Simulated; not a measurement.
# C3H8OSi: what the fields show

| atom | x (Å) | y (Å) | z (Å) |
| --- | --- | --- | --- |
| C | -1.1220 | -0.4012 | -0.8904 |
| C | -0.1737 | -0.1157 | 0.2532 |
| C | 1.0049 | -1.0636 | 0.2855 |
| O | 0.3203 | 1.2155 | 0.1097 |
| Si | 0.0615 | 2.3815 | 1.2442 |
| H | -1.9624 | 0.2957 | -0.8792 |
| H | -0.6021 | -0.2984 | -1.8459 |
| H | -1.5159 | -1.4173 | -0.8160 |
| H | -0.7224 | -0.1876 | 1.2051 |
| H | 1.5830 | -0.9780 | -0.6376 |
| H | 0.6627 | -2.0959 | 0.3876 |
| H | 1.6628 | -0.8341 | 1.1261 |
| H | 0.8236 | 3.4643 | 0.4725 |

Geometry: PBE0-D4/def2-TZVP.

Method: RKS PBE0-D4/def2-TZVPP.

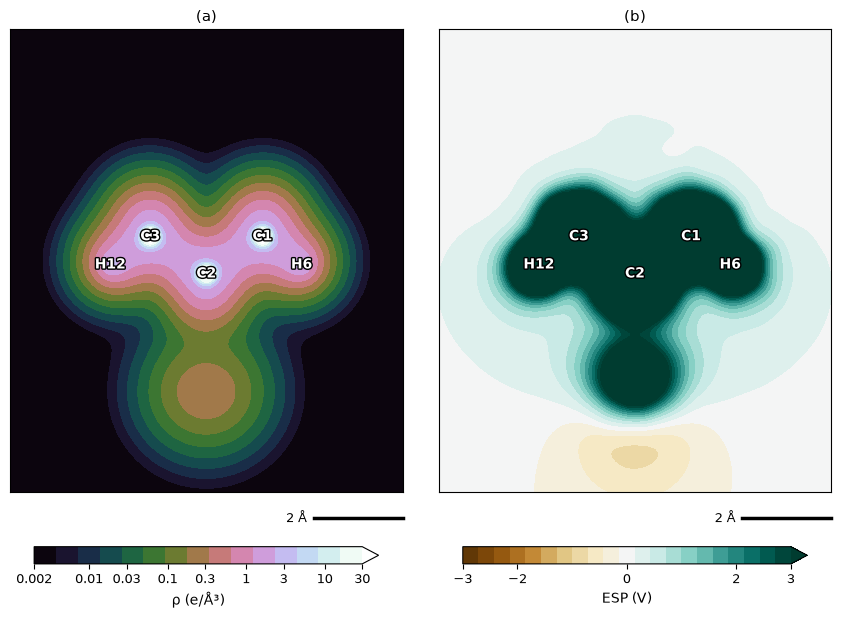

Figure 1. (a) electron density; (b) electrostatic potential on the plane of atoms C1, C2 and C3.

**Describe what can be read from this map.**

- Atoms in the plane: C and H.
- C–C (1.51 Å): ρ at the midpoint is about 1.7 e/Å³.
- C–H (1.09 Å): ρ at the midpoint is about 2 e/Å³.
- In this plane, outside the dense part of the molecule, the potential is most negative (−0.8 V) near Si5, which lies off the plane.

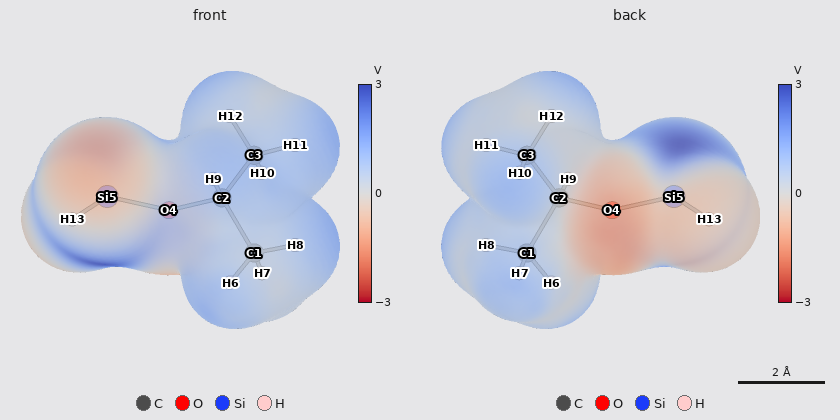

Figure 2. The molecular electrostatic potential painted on the density surface at 0.004 e/bohr³, seen from the front and from behind; the colour scale runs from red (negative) to blue (positive).

**Where is the surface potential most negative and most positive?**

The most negative region (about −1.4 V, or −32 kcal/mol for a unit charge) lies over O4, the most positive (about +2.6 V, or +60 kcal/mol for a unit charge) over Si5. O4 is a likely acceptor of a hydrogen bond.

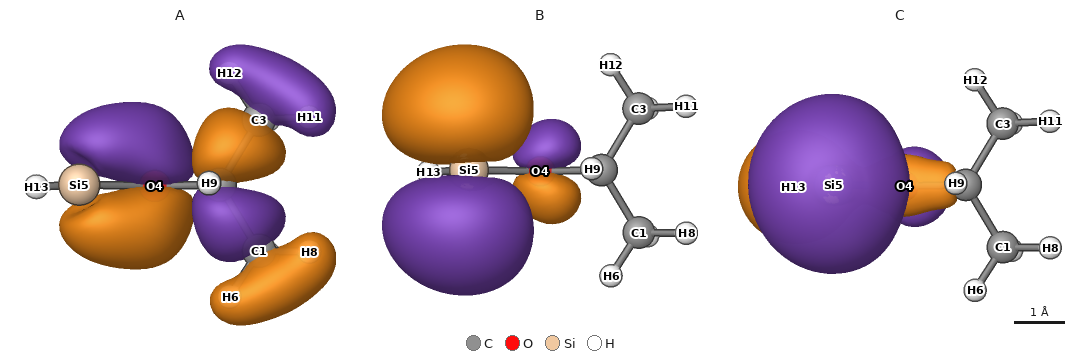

Figure 3. Three frontier orbitals at ±0.08 Å⁻³ᐟ² (orange and purple are the two phases), in no order.

**Order the three orbitals by energy and name them.**

A is the HOMO−1 (−8.90 eV). It lies mainly on O4 (about 40 %), C2 (about 15 %), Si5 (about 10 %), C1 (about 10 %) and C3 (about 10 %). C is the HOMO (−6.32 eV). By Hirshfeld shares it lies mainly on Si5 (about 70 %), H13 (about 15 %) and O4 (about 10 %). B is the LUMO (−1.92 eV). Its weight (Hirshfeld) is mainly on Si5 (about 80 %) and O4 (about 10 %).

**What is the HOMO–LUMO gap?**

4.40 eV between the orbital energies.

Cost: a run of the PBE0-D4/def2-TZVPP single point behind this (13 atoms in its input) took 3.3 s of wall time on 4 threads of Arm Neoverse V1. Command: `dft run in.yaml --threads 4 --pin off --events-out ev --progress --plain --max-ram 10444MiB`. The host was shared, so the time is rough. The program was a development build.
